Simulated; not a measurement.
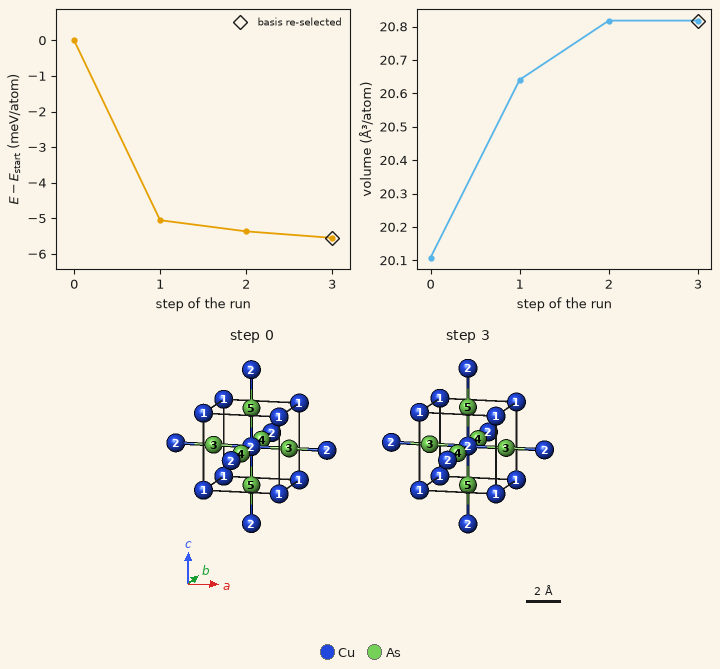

First and last geometry of a relaxation of solid Cu2As3 (a generated structure, set up in Pm-3m) (coarse preliminary run), with the history of the run. The picture is a ball-and-stick view of the cell of the calculation, seen slightly off an axis.

The calculation used an electronic-structure code, DFT PBE, scalar-relativistic, plane waves, PAW. (plane-wave cutoff 420 eV; k-point mesh 4 × 4 × 4; occupations gaussian; smearing width 0.1 eV; no spin polarisation; cell and atoms relaxed; force threshold 0.04 eV/Å; at most 70 steps)

Q: What do the curves and the structures tell?

A: It converged. Over 2 accepted moves (3 points after the start) the energy falls by 5.5 meV per atom. All forces vanish by symmetry, so only the cell relaxes. Pressure: 2.55 GPa at the start and 0.04 GPa at the end. At 1 point the geometry stayed and the basis and grid were re-selected for the new cell (energy shift of 0.2 meV per atom at most each time). The atoms keep their places relative to the cell (all moves are under 0.005 Å). The volume changes by +3.5 %, with a = b = c 4.650 → 4.704 Å (+1.2 %). Some distances before and after: Cu2–As3 2.325 → 2.352 Å. The space group stays Pm-3m (No. 221).

The PBE cell relaxation behind this (5 atoms in its input) took 9.8 s (wall time) on one thread of Intel Xeon 6975P-C (Granite Rapids). Command: `dft run input.yaml --threads 1 --pin off --max-ram 2048MiB --backend cpu --events-out ev --progress --plain --runs-dir out`. The host was shared, and the program was a development build.
